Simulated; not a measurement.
# Phonons of PbO₂

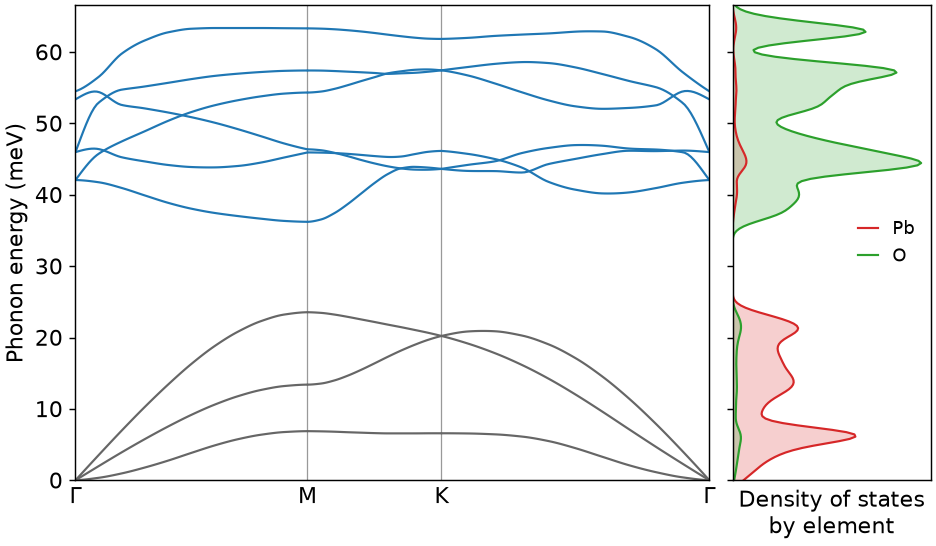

A single layer of PbO₂ with a hexagonal cell, 2.1 Å from its lowest to its highest nuclei, with a = 3.342 Å in the plane. The plot shows phonons computed with LDA from force constants that density-functional perturbation theory gave on 6 × 6 × 1 wavevectors. Acoustic and optical branches have colours of their own. The density of states is smoothed a little.

The highest frequency on these lines is 63.4 meV, between M and Γ, about 40 % of the way from M. A gap from 23.5 to 36.2 meV parts the acoustic from the optical branches. Pb has most of the kinetic energy under the gap (about 90 %), O over it (about 95 %). Half of the modes lie below 44.4 meV. At 300 K the thermal energy kT corresponds to 25.9 meV; the harmonic heat capacity then reaches 81 % of the classical 3R per mole of atoms.

Measured cost: 5.4 min on 8 threads of Arm Neoverse V1, shared host (DFPT phonons, LDA, PbO2, 3 atoms, k-mesh 12×12×1, cutoff 420 eV, q-mesh 6×6×1).
